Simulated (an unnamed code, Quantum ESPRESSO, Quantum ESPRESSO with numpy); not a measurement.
# LaSb (invented, zincblende type): band edges in two programs, part 3 of 4

Aim: do two plane-wave programs agree on the gap, masses and deformation potentials of LaSb (invented, zincblende type)?

Quantum ESPRESSO 7.5 and the unnamed code; DFT PBE, scalar-relativistic, plane waves, GBRV ultrasoft pseudopotentials (the session's first sound run).

So far, gap (eV): step 4 (effective masses, Quantum ESPRESSO) 1.31.

## Step 5: Transport from the interpolated bands, Quantum ESPRESSO

Boltzmann transport with one relaxation time: doping only moves the chemical potential, and τ drops out of the Seebeck and Hall coefficients.

This step: DFT PBE, scalar-relativistic, plane waves, GBRV ultrasoft pseudopotentials (Quantum ESPRESSO with numpy post-processing).

Numbers from this step:

```yaml
hole_density_of_states_mass_at_300_k: 6.61 m_e, all valleys
electron_density_of_states_mass_at_300_k: 6.76 m_e, all valleys; rough where light
gap_used: 1.308 eV
```

Mean of the diagonal. Table of Seebeck coefficient by n-type doping:

```csv
n-type doping (cm^-3),300 K (μV/K),600 K (μV/K),900 K (μV/K)
1.0e17,-935,-988,-14
1.0e18,-736,-794,-576
3.0e18,-642,-700,-687
1.0e19,-538,-596,-618
3.0e19,-444,-501,-526
1.0e20,-341,-398,-423
3.0e20,-249,-303,-328
1.0e21,-151,-199,-222
```

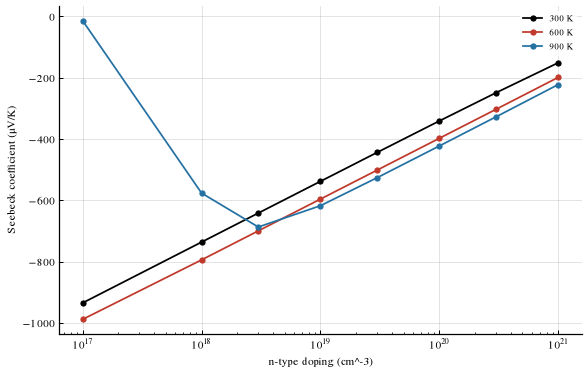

Seebeck coefficient, plotted against n-type doping.

Mean of the diagonal. Seebeck coefficient against p-type doping:

```csv
p-type doping (cm^-3),300 K (μV/K),600 K (μV/K),900 K (μV/K)
1.0e17,913,971,186
1.0e18,714,775,638
3.0e18,620,681,689
1.0e19,516,577,608
3.0e19,421,482,516
1.0e20,318,379,412
3.0e20,225,284,318
1.0e21,126,182,214
```

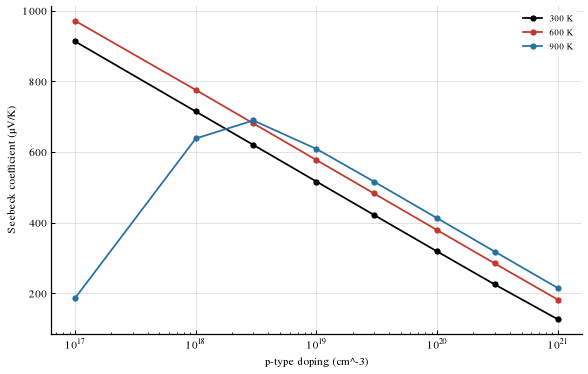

Seebeck coefficient, plotted against p-type doping.

Settings: bands on 16×16×16 points, 940 star functions (5 a point), sums on 99×99×99; no shift of the gap.

## Step 6: Deformation potentials, Quantum ESPRESSO

Levels of different cells share no zero. Differences between bands need none; single edges are taken against the potential at the nuclei and a deep semicore band.

Numbers from this step:

| Item | Value |
| --- | --- |
| bulk modulus | 32.8 GPa |
| conduction volume potential | 3.415 eV, from the deepest semicore band |
| valence volume potential | 2.393 eV, from the deepest semicore band |
| C11 | 33.6 GPa |
| C12 | 32.3 GPa |
| C44 | 3.6 GPa |
| Ξu of the Δ valleys | -2.347 eV, Herring-Vogt Xi_u of that conduction valley |
| effective acoustic potentials | 3.42 eV, electrons, as the scattering model takes them: the volume part, with a shear part where a uniaxial potential or b and d were obtained; below cubic symmetry the r.m.s. over the strain directions that were run, each counted once |
| volume deformation potential of the gap | 1.023 eV, dE_gap/dlnV |
| pressure coefficient of the gap | -31.2 meV/GPa |

Central differences at +-0.01; hydro per unit volume strain; trig: xy = yz = xz; mean over a degenerate set; potential at the nuclei: smooth potential under a Gaussian of 0.2 Å, mean over atoms; neither reference gives absolute potentials. Deformation, by row:

```csv
strain,band,point,kx (Å⁻¹),ky (Å⁻¹),kz (Å⁻¹),"dE/d(strain), from the electrostatic potential at the nuclei (eV)",the same from the deepest semicore band (eV),lowest branch less the mean (eV),highest branch less the mean (eV)
hydro,conduction,W,0.863,-0.432,0,2.439,3.415,-,-
hydro,conduction,"(0.13,-0.53,-0.34)",0.863,-0.282,0.052,2.394,3.37,-,-
hydro,conduction,Γ-X 0.82,0.707,0,0,2.338,3.314,-,-
hydro,valence,W,0.863,-0.432,0,1.416,2.393,-,-
zz,conduction,W,0.863,-0.432,0,2.06,3.037,-,-
zz,conduction,W,0.863,0,-0.432,3.187,4.165,-,-
zz,conduction,"(0.13,-0.53,-0.34)",0.863,-0.282,0.052,2.64,3.617,-,-
zz,conduction,"(0.13,-0.53,-0.34)",0.863,0.052,-0.282,3.107,4.085,-,-
zz,conduction,"(0.13,-0.53,-0.34)",-0.282,0.052,0.863,1.425,2.402,-,-
zz,conduction,Γ-X 0.82,0.707,0,0,3.118,4.096,-,-
zz,conduction,Γ-X 0.82,0,0,0.707,0.771,1.748,-,-
zz,valence,W,0.863,-0.432,0,2.143,3.12,-,-
zz,valence,W,0.863,0,-0.432,-0.029,0.949,-,-
trig,conduction,W,0.863,-0.432,0,-0.006,-0.009,-,-
trig,conduction,"(0.13,-0.53,-0.34)",0.863,-0.282,0.052,0.12,0.118,-,-
trig,conduction,Γ-X 0.82,0.707,0,0,-0.033,-0.036,-,-
trig,valence,W,0.863,-0.432,0,-0.01,-0.013,-,-
```

One per cent more volume, by uniform scaling, moves the gap of 1.31 eV by +10 meV.

## Step 7: Zone-centre phonons and dielectric response, Quantum ESPRESSO

Polar scattering is set by the two dielectric constants and the longitudinal optical modes, which linear response at the zone centre gives.

This step: DFT PBE, scalar-relativistic, plane waves, GBRV ultrasoft pseudopotentials (Quantum ESPRESSO 7.5).

ph.in reads:

```
phonons
 &inputph
    prefix='x',
    outdir='./tmp',
    fildyn='g.dyn',
    tr2_ph=1.0d-16,
    epsil=.true.,
 /
0.000000000 0.000000000 0.000000000
```

scf.in reads:

```
 &control
    calculation='scf',
    prefix='x',
    outdir='./tmp',
    pseudo_dir='./pseudo',
    tprnfor=.true.,
    tstress=.true.,
 /
 &system
    ibrav=0,
    nat=2,
    ntyp=2,
    ecutwfc=40.0,
    ecutrho=240.0,
    occupations='fixed',
    nbnd=15,
 /
 &electrons
    conv_thr=1.0d-12,
    mixing_beta=0.7,
    electron_maxstep=100,
 /
ATOMIC_SPECIES
 La    138.9055  La.upf
 Sb    121.7600  Sb.upf
CELL_PARAMETERS angstrom
     0.000000000    3.639674833    3.639674833
     3.639674833    0.000000000    3.639674833
     3.639674833    3.639674833    0.000000000
ATOMIC_POSITIONS crystal
 La     0.000000000   0.000000000   0.000000000
 Sb     0.250000000   0.250000000   0.250000000
K_POINTS automatic
 6 6 6 0 0 0
```

Command:

```
$ OMP_NUM_THREADS=1 mpirun -n 4 ph.x -nk 4 -in ph.in > ph.out
```

What it wrote:

```text
[banner, memory and clock lines left out]
Program PHONON v.7.5

     ./tmp/x.save/

     IMPORTANT: XC functional enforced from input :
     Exchange-correlation= PBE
                           (   1   4   3   4   0   0   0)
     Any further DFT definition will be discarded
     Please, verify this is what you really want

     G-vector sticks info

     Check: negative core charge=   -0.000004

     negative rho (up, down):  5.119E-02 0.000E+00
     Reading collected, re-writing distributed wavefunctions in ./tmp/

     Number and degeneracy of irreps per q-point
       N         xq(1)         xq(2)         xq(3)   N irreps
       1   0.000000000   0.000000000   0.000000000       2
        3   3

     Calculation of q =    0.0000000   0.0000000   0.0000000

     phonons

     bravais-lattice index     =            0
     lattice parameter (alat)  =       9.7269  a.u.
     unit-cell volume          =     650.7503 (a.u.)^3
     number of atoms/cell      =            2
     number of atomic types    =            2
     kinetic-energy cut-off    =      40.0000  Ry
     charge density cut-off    =     240.0000  Ry
     convergence threshold     =      1.0E-16
     beta                      =       0.7000
     number of iterations used =            4
     Exchange-correlation= PBE
                           (   1   4   3   4   0   0   0)

     celldm(1)=    9.72694  celldm(2)=    0.00000  celldm(3)=    0.00000
     celldm(4)=    0.00000  celldm(5)=    0.00000  celldm(6)=    0.00000

     crystal axes: (cart. coord. in units of alat)
               a(1) = (  0.0000  0.7071  0.7071 )
               a(2) = (  0.7071  0.0000  0.7071 )
               a(3) = (  0.7071  0.7071  0.0000 )

     reciprocal axes: (cart. coord. in units 2 pi/alat)
               b(1) = ( -0.7071  0.7071  0.7071 )
               b(2) = (  0.7071 -0.7071  0.7071 )
               b(3) = (  0.7071  0.7071 -0.7071 )

     Atoms inside the unit cell:

     Cartesian axes

     site n.  atom      mass           positions (alat units)
        1  La    138.9055   tau(    1) = (    0.00000    0.00000    0.00000  )
        2  Sb    121.7600   tau(    2) = (    0.35355    0.35355    0.35355  )

     Computing dynamical matrix for
                    q = (   0.0000000   0.0000000   0.0000000 )

     25 Sym.Ops. (with q -> -q+G )

     G cutoff =  575.1808  (  40821 G-vectors)     FFT grid: ( 48, 48, 48)
     G cutoff =  383.4539  (  22219 G-vectors)  smooth grid: ( 40, 40, 40)
     number of k points=    16
                       cart. coord. in units 2pi/alat
        k(    1) = (   0.0000000   0.0000000   0.0000000), wk =   0.0092593
        k(    2) = (   0.1178511   0.1178511  -0.1178511), wk =   0.0740741
        k(    3) = (   0.2357023   0.2357023  -0.2357023), wk =   0.0740741
        k(    4) = (  -0.3535534  -0.3535534   0.3535534), wk =   0.0370370
        k(    5) = (   0.2357023   0.0000000  -0.0000000), wk =   0.0555556
        k(    6) = (   0.3535534   0.1178511  -0.1178511), wk =   0.2222222
        k(    7) = (  -0.2357023  -0.4714045   0.4714045), wk =   0.2222222
        k(    8) = (  -0.1178511  -0.3535534   0.3535534), wk =   0.2222222
        k(    9) = (   0.0000000  -0.2357023   0.2357023), wk =   0.1111111
        k(   10) = (   0.4714045   0.0000000  -0.0000000), wk =   0.0555556
        k(   11) = (  -0.1178511  -0.5892557   0.5892557), wk =   0.2222222
        k(   12) = (  -0.0000000  -0.4714045   0.4714045), wk =   0.1111111
        k(   13) = (  -0.7071068   0.0000000   0.0000000), wk =   0.0277778
        k(   14) = (  -0.2357023  -0.4714045   0.7071068), wk =   0.2222222
        k(   15) = (  -0.1178511  -0.3535534   0.5892557), wk =   0.2222222
        k(   16) = (  -0.7071068   0.2357023   0.0000000), wk =   0.1111111

     PseudoPot. # 1 for La read from file:
     ./pseudo/La.upf
     Pseudo is Ultrasoft + core correction, Zval = 11.0
     Using radial grid of  995 points,  8 beta functions with:
                l(1) =   0
                l(2) =   0
                l(3) =   1
                l(4) =   1
                l(5) =   2
                l(6) =   2
                l(7) =   3
                l(8) =   3
     Q(r) pseudized with  8 coefficients,  rinner =    1.700   1.700   1.700
                                                       1.700   1.700   1.700
                                                       1.700

     PseudoPot. # 2 for Sb read from file:
     ./pseudo/Sb.upf
     Pseudo is Ultrasoft + core correction, Zval = 15.0
     Using radial grid of  891 points,  6 beta functions with:
                l(1) =   0
                l(2) =   0
                l(3) =   1
                l(4) =   1
                l(5) =   2
                l(6) =   2
     Q(r) pseudized with  8 coefficients,  rinner =    1.350   1.350   1.350
                                                       1.350   1.350

     Mode symmetry, T_d (-43m)  point group:

     Electric field:
     Dielectric constant
     Born effective charges as d Force / d E

     Atomic displacements:
     There are    2 irreducible representations

     Representation     1      3 modes -  To be done

     Representation     2      3 modes -  To be done

     Alpha used in Ewald sum =   2.3000

     negative rho (up, down):  5.119E-02 0.000E+00

     Electric Fields Calculation

      thresh= 1.000E-02 alpha_mix =  0.700 |ddv_scf|^2 =  6.737E-07

      thresh= 8.208E-05 alpha_mix =  0.700 |ddv_scf|^2 =  1.736E-07

      thresh= 4.166E-05 alpha_mix =  0.700 |ddv_scf|^2 =  2.496E-09

      thresh= 4.996E-06 alpha_mix =  0.700 |ddv_scf|^2 =  4.353E-10

      thresh= 2.086E-06 alpha_mix =  0.700 |ddv_scf|^2 =  6.785E-12

      thresh= 2.605E-07 alpha_mix =  0.700 |ddv_scf|^2 =  9.424E-14

      thresh= 3.070E-08 alpha_mix =  0.700 |ddv_scf|^2 =  3.289E-15

      thresh= 5.735E-09 alpha_mix =  0.700 |ddv_scf|^2 =  1.257E-16

      thresh= 1.121E-09 alpha_mix =  0.700 |ddv_scf|^2 =  3.605E-18

     End of electric fields calculation

          Dielectric constant in cartesian axis

          (       8.255563117      -0.000000000       0.000000000 )
          (      -0.000000000       8.255563117      -0.000000000 )
          (      -0.000000000      -0.000000000       8.255563117 )

          Effective charges (d Force / dE) in cartesian axis without acoustic sum rule applied (asr)

           atom    1  La    Mean Z*:        3.03633
      Ex  (        3.03633       -0.00000        0.00000 )
      Ey  (       -0.00000        3.03633        0.00000 )
      Ez  (        0.00000        0.00000        3.03633 )
           atom    2  Sb    Mean Z*:       -3.03423
      Ex  (       -3.03423        0.00000        0.00000 )
      Ey  (        0.00000       -3.03423        0.00000 )
      Ez  (        0.00000       -0.00000       -3.03423 )

          Effective charges Sum: Mean:        0.00209
              0.00209       -0.00000        0.00000
             -0.00000        0.00209       -0.00000
              0.00000        0.00000        0.00209

          Effective charges (d Force / dE) in cartesian axis with asr applied:
           atom    1  La    Mean Z*:        3.03528
      E*x (        3.03528       -0.00000       -0.00000 )
      E*y (       -0.00000        3.03528        0.00000 )
      E*z (       -0.00000        0.00000        3.03528 )
           atom    2  Sb    Mean Z*:       -3.03528
      E*x (       -3.03528        0.00000        0.00000 )
      E*y (        0.00000       -3.03528       -0.00000 )
      E*z (        0.00000       -0.00000       -3.03528 )

     Representation #   1 modes #   1   2   3

     Self-consistent Calculation

      thresh= 1.000E-02 alpha_mix =  0.700 |ddv_scf|^2 =  1.746E-06

      thresh= 1.322E-04 alpha_mix =  0.700 |ddv_scf|^2 =  5.988E-07

      thresh= 7.738E-05 alpha_mix =  0.700 |ddv_scf|^2 =  1.831E-09

      thresh= 4.279E-06 alpha_mix =  0.700 |ddv_scf|^2 =  1.962E-10

      thresh= 1.401E-06 alpha_mix =  0.700 |ddv_scf|^2 =  4.091E-12

      thresh= 2.023E-07 alpha_mix =  0.700 |ddv_scf|^2 =  1.158E-13

      thresh= 3.402E-08 alpha_mix =  0.700 |ddv_scf|^2 =  1.810E-15

      thresh= 4.254E-09 alpha_mix =  0.700 |ddv_scf|^2 =  6.692E-17

     End of self-consistent calculation

     Convergence has been achieved

     Representation #   2 modes #   4   5   6

     Self-consistent Calculation

      thresh= 1.000E-02 alpha_mix =  0.700 |ddv_scf|^2 =  2.755E-07

      thresh= 5.249E-05 alpha_mix =  0.700 |ddv_scf|^2 =  8.378E-08

      thresh= 2.895E-05 alpha_mix =  0.700 |ddv_scf|^2 =  6.073E-10

      thresh= 2.464E-06 alpha_mix =  0.700 |ddv_scf|^2 =  8.152E-11

      thresh= 9.029E-07 alpha_mix =  0.700 |ddv_scf|^2 =  4.814E-13

      thresh= 6.938E-08 alpha_mix =  0.700 |ddv_scf|^2 =  3.700E-15

      thresh= 6.083E-09 alpha_mix =  0.700 |ddv_scf|^2 =  1.000E-16

      thresh= 1.000E-09 alpha_mix =  0.700 |ddv_scf|^2 =  4.507E-18

     End of self-consistent calculation

     Convergence has been achieved

     Number of q in the star =    1
     List of q in the star:
          1   0.000000000   0.000000000   0.000000000

          Dielectric constant in cartesian axis

          (       8.255563117      -0.000000000       0.000000000 )
          (      -0.000000000       8.255563117      -0.000000000 )
          (      -0.000000000      -0.000000000       8.255563117 )

          Effective charges (d Force / dE) in cartesian axis without acoustic sum rule applied (asr)

           atom    1  La    Mean Z*:        3.03633
      Ex  (        3.03633       -0.00000        0.00000 )
      Ey  (       -0.00000        3.03633        0.00000 )
      Ez  (        0.00000        0.00000        3.03633 )
           atom    2  Sb    Mean Z*:       -3.03423
      Ex  (       -3.03423        0.00000        0.00000 )
      Ey  (        0.00000       -3.03423        0.00000 )
      Ez  (        0.00000       -0.00000       -3.03423 )

          Effective charges Sum: Mean:        0.00209
              0.00209       -0.00000        0.00000
             -0.00000        0.00209       -0.00000
              0.00000        0.00000        0.00209

          Effective charges (d Force / dE) in cartesian axis with asr applied:
           atom    1  La    Mean Z*:        3.03528
      E*x (        3.03528       -0.00000       -0.00000 )
      E*y (       -0.00000        3.03528        0.00000 )
      E*z (       -0.00000        0.00000        3.03528 )
           atom    2  Sb    Mean Z*:       -3.03528
      E*x (       -3.03528        0.00000        0.00000 )
      E*y (        0.00000       -3.03528       -0.00000 )
      E*z (        0.00000       -0.00000       -3.03528 )

     Diagonalizing the dynamical matrix

     q = (    0.000000000   0.000000000   0.000000000 )

 **************************************************************************
     freq (    1) =      -0.141068 [THz] =      -4.705525 [cm-1]
     freq (    2) =      -0.141068 [THz] =      -4.705525 [cm-1]
     freq (    3) =      -0.141068 [THz] =      -4.705525 [cm-1]
     freq (    4) =       3.987344 [THz] =     133.003477 [cm-1]
     freq (    5) =       3.987344 [THz] =     133.003477 [cm-1]
     freq (    6) =       3.987344 [THz] =     133.003477 [cm-1]
 **************************************************************************

     Mode symmetry, T_d (-43m)  point group:

     freq (   1-   3) =         -4.7  [cm-1]   --> T_2  G_15 P_4   I+R
     freq (   4-   6) =        133.0  [cm-1]   --> T_2  G_15 P_4   I+R
```

This step gave:

| Quantity | Value |
| --- | --- |
| Γ frequencies | -4.71, -4.71, -4.71, 133, 133, 133 cm⁻¹ (negative: imaginary), no sum rule, no LO-TO term |
| Γ symmetry | T_2 G_15 P_4 I+R, T_2 G_15 P_4 I+R, T_2 G_15 P_4 I+R, T_2 G_15 P_4 I+R, T_2 G_15 P_4 I+R, T_2 G_15 P_4 I+R |

ε∞:

```
8.26 0.00 0.00
0.00 8.26 0.00
0.00 0.00 8.26
```

Born charge (rows field, columns displacement), before the sum rule (e), principal values of the symmetric part by kind of site:

```csv
atom,atoms with these values,low,middle,high,mean
La1,1,3.04,3.04,3.04,3.04
Sb2,1,-3.03,-3.03,-3.03,-3.03
```

In full for La1:

```
3.04 0.00 0.00
0.00 3.04 0.00
0.00 0.00 3.04
```

Normalised displacements of the dynamical-matrix file; no sum rule. The modes at Γ (shares of kinetic energy by element, %):

```csv
mode,frequency (cm⁻¹),symmetry,La %,Sb %
1,-4.7,T_2 G_15 P_4 I+R,53,47
2,-4.7,T_2 G_15 P_4 I+R,53,47
3,-4.7,T_2 G_15 P_4 I+R,53,47
4,133.0,T_2 G_15 P_4 I+R,47,53
5,133.0,T_2 G_15 P_4 I+R,47,53
6,133.0,T_2 G_15 P_4 I+R,47,53
```

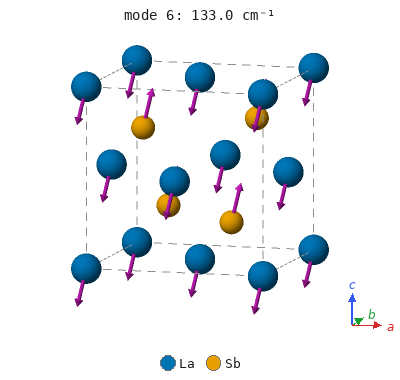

Displacement patterns of mode 6 at Γ; arrows are exaggerated. Some periodic images of atoms are drawn too.

## Step 8: Modes, infrared intensities and the static constant, Quantum ESPRESSO

The dynamical matrix is diagonalised with the sum rule, and the modes' dipoles give the ionic part of the static constant.

dynmat.in reads:

```
 &input
    fildyn='g.dyn',
    asr='simple',
    fileig='dynmat.eig',
    lperm=.true.,
 /
```

Command:

```
$ dynmat.x -in dynmat.in > dynmat.out
```

What it wrote:

```text
[banner, memory and clock lines left out]
Program DYNMAT v.7.5

     Reading Dynamical Matrix from file g.dyn
     ...Force constants read
     ...epsilon and Z* read
     A direction for q was not specified:TO-LO splitting will be absent

     Polarizability (A^3 units)
     multiply by 0.292524 for Clausius-Mossotti correction
        55.677409   -0.000000   -0.000000
        -0.000000   55.677409   -0.000000
         0.000000   -0.000000   55.677409

     IR activities are in (D/A)^2/amu units

# mode   [cm-1]    [THz]      IR
    1     -0.00   -0.0000    0.0000
    2     -0.00   -0.0000    0.0000
    3      0.00    0.0000    0.0000
    4    133.10    3.9901    3.2759
    5    133.10    3.9901    3.2759
    6    133.10    3.9901    3.2759

Electronic dielectric permittivity tensor (relative, adimensional)
         8.255563   -0.000000   -0.000000
        -0.000000    8.255563   -0.000000
         0.000000   -0.000000    8.255563

 ... with zone-center polar mode contributions
        12.345576    0.000000    0.000000
         0.000000   12.345576    0.000000
         0.000000    0.000000   12.345576
```

Numbers from this step:

| Property | Result |
| --- | --- |
| frequencies | 0, 0, 0, 133.1, 133.1, 133.1 cm⁻¹ |

Unit eigenvectors of the mass-weighted matrix after the sum rule; no LO-TO term. Modes at Γ, with each element's share of the kinetic energy:

```csv
mode,frequency (cm⁻¹),symmetry,La %,Sb %
1,0.0,T_2 G_15 P_4 I+R,53,47
2,0.0,T_2 G_15 P_4 I+R,53,47
3,0.0,T_2 G_15 P_4 I+R,53,47
4,133.1,T_2 G_15 P_4 I+R,47,53
5,133.1,T_2 G_15 P_4 I+R,47,53
6,133.1,T_2 G_15 P_4 I+R,47,53
```

Each mode apart, no LO-TO term. Lines of the infrared spectrum (strongest = 100):

```csv
position (cm⁻¹),lines merged,label,"IR intensity, relative"
133,3,T_2 G_15 P_4 I+R,100
```

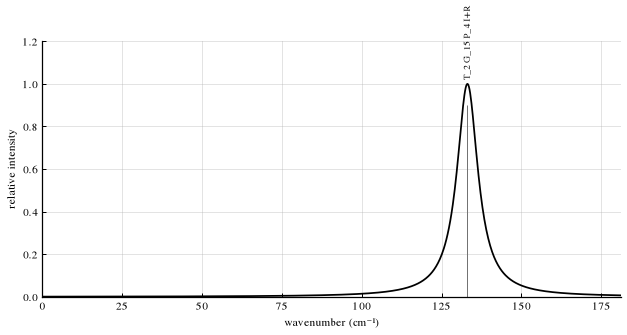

The infrared spectrum, broadened with Lorentzians of width 8 cm⁻¹; bars mark the lines.

ε₀ (ions relaxed, fixed cell):

```
12.35  0.00  0.00
 0.00 12.35  0.00
 0.00  0.00 12.35
```

(Part 3 of 4 ends here.)

[Launcher and loader lines and one remark on files are left out of these logs.]

[Logs are printed without paths, hosts, clocks, repeated set-up lines and the standing remarks that a program may print on its own settings, such as how far it seeks lower states.]

[Hosts, paths, dates, database ids (printed as entryN), source tags and the programs' standing remarks are cut or masked in the printed files.]
